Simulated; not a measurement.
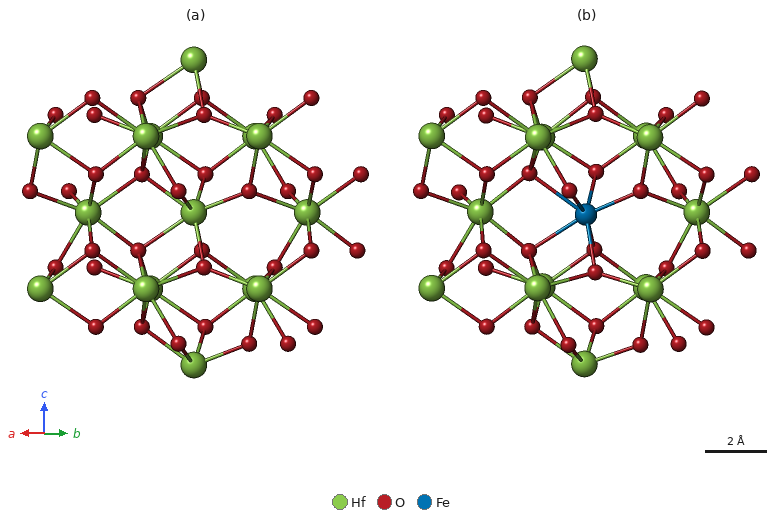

Left: perfect HfO₂. Right: the same region with one point defect, after relaxing the atoms in a supercell of 96 sites. The picture is a ball-and-stick view of the atoms within 6.0 Å of one point, in a slice 5.0 Å thick across the line of sight, seen along [110].

Method: DFT, PBEsol, PAW, plane waves. Settings: plane-wave cutoff 420 eV; k-point mesh 1 × 1 × 1; mesh shifted by (0.25, 0.25, 0.25); collinear spin. Fermi-Dirac smearing of 0.01 eV. A uniform background neutralises the charged cell. The axes drawn are those of the host's conventional cell.

What kind of defect was made?

Answer. A hafnium atom is replaced by iron.

The charge state of the cell is −2.

What does the relaxation do around it?

Answer. In the host the Hf atom has 7 O at 2.04 to 2.23 Å; the Fe atom ends with 6 O at 2.02 to 2.33 Å. Of the host's atoms, an oxygen atom moves furthest from its site, by 0.16 Å. The Fe atom itself moves 0.12 Å from where it was put. The cell's net moment is 4.00 μB.

Limits of the set-up: the cell is charged, on a uniform background, and energies carry no finite-size correction.

The PBEsol relaxation behind this (96 atoms in its input) needed 11 s (wall time) on one NVIDIA GB200 GPU, with 8 threads of Arm Neoverse V2. Launch command: `dft run in.yaml --threads 8 --pin off --max-ram 118750MiB --runs-dir r --events-out ev --progress --plain --backend cuda --devices 0, --max-vram 170GiB`. The machine was shared, and the program was a development build.
